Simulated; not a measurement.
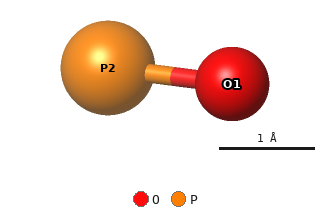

Figure 1. The structure (ball-and-stick view, seen at a tilt; atoms are numbered from 1 in the order of the input). Bond lengths as drawn: O–P 1.47 Å.

## PO (charge +1): single-point calculation

The run: single-point calculation of PO (Phosphorus monoxide), charge +1. Method and program: MP2/aug-cc-pVDZ, UHF.

The geometry is that of the parent species in another charge or spin state. The geometry comes from this level: PBE0-D4/def2-TZVP.

### What the program printed
```
Functional definition: HF
  name "HF"
  exchange = exact_x
  correlation = 0
499 factors; integrals over basis functions are off by at most 1.2e-3 eV
mean field evaluation 1: about -11287.8060 eV, gradient 5.4e1 eV
mean field evaluation 2: about -11287.8068 eV, gradient 5.4e1 eV
mean field evaluation 4: about -11299.9542 eV, gradient 4.7e0 eV
mean field evaluation 8: about -11300.0957 eV, gradient 3.3e-4 eV
mean field evaluation 16: about -11300.1053 eV, gradient 2.7e-2 eV
mean field evaluation 32: about -11300.1010 eV, gradient 1.7e-1 eV
mean field evaluation 64: about -11300.0083 eV, gradient 8.8e-1 eV
mean field -11300.10546922 eV, -415.2712165072 hartree, gradient 1.4e-6 eV, S^2 0.133527; 8 other end points of the search recorded, 0 dependent functions left out
6 core orbitals not correlated: weight in the atoms' cores, before any rotation towards them, 1.000 or more for the frozen orbitals, at most 0.000 for the correlated occupied ones
reference -11300.10546922 eV, -415.2712165072 hartree; 5, 5 occupied and 39, 39 virtual orbitals, 499 factors
second order -8.34343333 eV of doubles, -0.00000000 eV of singles
Total energy: -11308.44890255 eV, -415.5778320266 hartree
```

The run was set up as follows.

### Input
```yaml
crystal:
  periodic: [false, false, false]
  atoms:
    - {symbol: O, position_ang: [0.000000, -0.000000, -0.009450]}
    - {symbol: P, position_ang: [-0.000000, 0.000000, 1.464540]}
basis:
  gaussian:
    orbitals: aug-cc-pVDZ
total_charge: 1
magnetization:
  spin_polarized: true
correlation:
  method: mp2
accuracy: medium
```

Launched with:
```bash
dft run input.yaml --threads 1 --pin off --max-ram 3480MiB --events-out events.jsonl --progress --plain --runs-dir runs
```

### Results in brief

```json
{"quantity": "outcome", "value": "converged"}
{"quantity": "total energy", "value": "−415.577832 hartree"}
{"quantity": "SCF energy", "value": "−415.271217 hartree"}
{"quantity": "MP2 energy", "value": "−415.577832 hartree"}
{"quantity": "correlation energy", "value": "−0.306616 hartree"}
{"quantity": "basis functions", "value": "50"}
{"quantity": "⟨S²⟩", "value": "0.134"}
{"quantity": "SCF solution under orbital rotations", "value": "stable"}
{"quantity": "hardware", "value": "1 thread of Arm Neoverse V1, 24 GiB of memory available, shared host"}
{"quantity": "wall time", "value": "1.1 s"}
{"quantity": "peak memory", "value": "0.11 GiB"}
```

### Remarks

⟨S²⟩ is 0.13 against 0.00 for a pure state: the solution is spin-contaminated.
